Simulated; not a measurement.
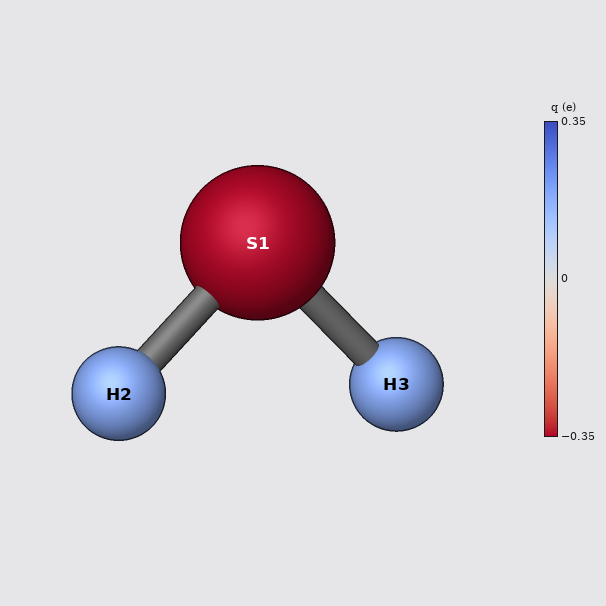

Atoms are coloured by their Mulliken charges. The computed structure is the end point of a PBE0-D4/def2-TZVP optimisation. No frequency run is at hand to confirm it as a minimum. Properties computed with RKS PBE0-D4/def2-TZVP.

Give the Mulliken charges atom by atom.

```csv
atom,value (e)
S1,−0.35
H2,0.17
H3,0.17
```

Mulliken values depend strongly on the basis set and can even reverse the polarity of a bond.

Cost: the PBE0-D4/def2-TZVP relaxation behind this (3 atoms in its input) took 0.75 s on 2 threads of Arm Neoverse V1. The host was shared, and the program was a development build.
